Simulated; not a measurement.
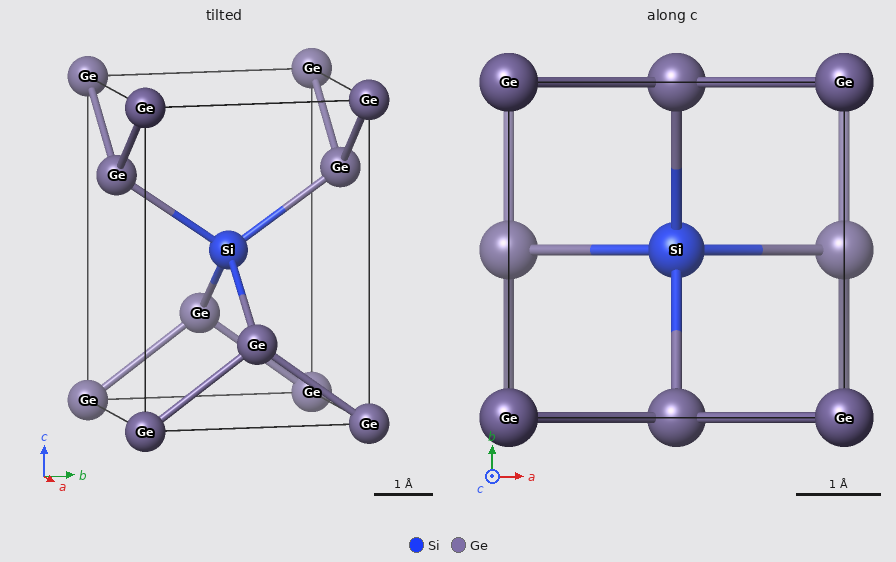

Crystal structure, ball-and-stick style, seen slightly off an axis and along the c axis. The frame is the conventional unit cell; atoms at its boundary are shown with their periodic copies.

SiGe3, space group P-4m2 (No. 115), a = 4.013 Å, b = 4.013 Å, c = 5.680 Å, α = 90.00°, β = 90.00°, γ = 90.00°. Starting structure: a structure type filled with these elements by a generator (whether the compound takes this form wasn't checked). Earlier steps of the study, as a rule a relaxation of our own, may have changed the cell and positions, so they can lie some per cent off the listed ones. It went into a calculation with the program.

This one geometry was computed with an electronic-structure code (DFT, plane waves, PAW) at three levels of theory: PBE, r2SCAN and LDA.

### Which level gives the highest pressure at this volume, and what does that say about its equilibrium volume?

Highest: PBE (0.0 GPa), which points to the largest equilibrium volume. Lowest, with the smallest volume: LDA (-4.3 GPa). Levels within 0.5 GPa of each other can't be told apart.

### How does the band gap change with the level of theory?

LDA: a gap of 0.02 eV, indirect; PBE: a gap of 0.16 eV, indirect; r2SCAN: a gap of 0.43 eV, indirect.

### Collect the results in a table.

| level | cutoff (eV) | k-mesh of the run's cell | gap (eV) | pressure (GPa) |
| --- | --- | --- | --- | --- |
| PBE | 420 | 10×10×6 | 0.16 | 0.0 |
| r2SCAN | 500 | 10×10×6 | 0.43 | -2.6 |
| LDA | 420 | 10×10×6 | 0.02 | -4.3 |

Gaps are taken on the k-mesh, the band path or extra points of each run.

Wall time of the runs with 4 atoms in the input: LDA single point, 3.4 min; PBE single point, 4.2 min; r2SCAN single point, 5.6 min. They ran on one thread of Intel Xeon at 2.5 GHz (Skylake/Cascade Lake). Launch command: `dft run input.yaml --threads 1 --pin off --max-ram 2560MiB --backend cpu --events-out ev --progress --plain --runs-dir out`. Each time covers all that its run computed. The hosts were shared with other jobs. The program was a development build.
